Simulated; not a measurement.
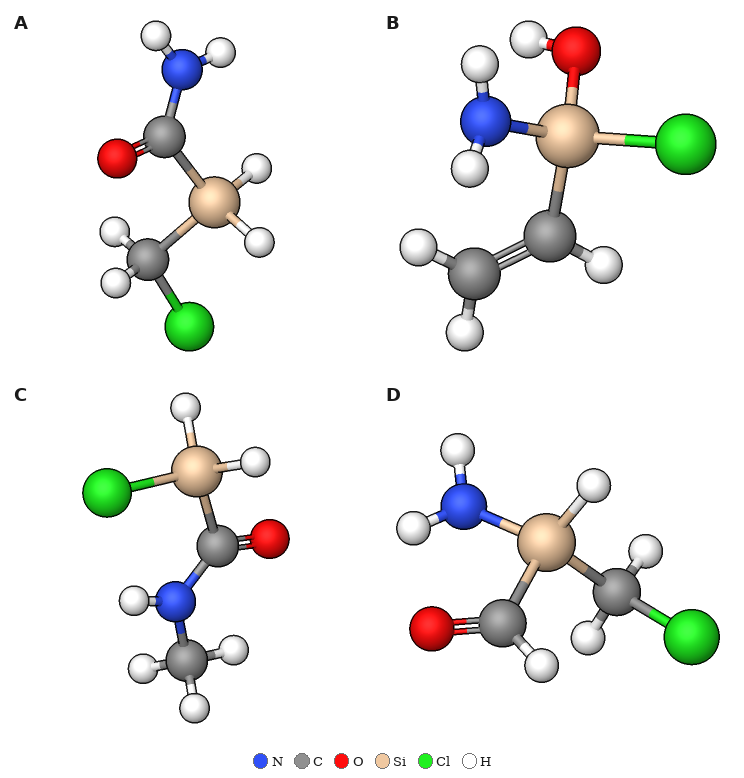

Figure made from data computed with an electronic-structure code.

### Which panel belongs to which SMILES?
(1) NC(=O)[SiH2]CCl
(2) CNC(=O)[SiH2]Cl
(3) N[Si@@H](C=O)CCl
(4) C=C[Si@](N)(O)Cl

A is (1), B is (4), C is (2), D is (3).

Timing: 4 timed runs behind this (inputs of 12 atoms) needed 20 to 54 s of wall time each, on 2 threads of AMD EPYC 7R13, plus one NVIDIA H100 GPU for 2 of the runs. The hosts and some GPUs were shared, and the program was a development build.
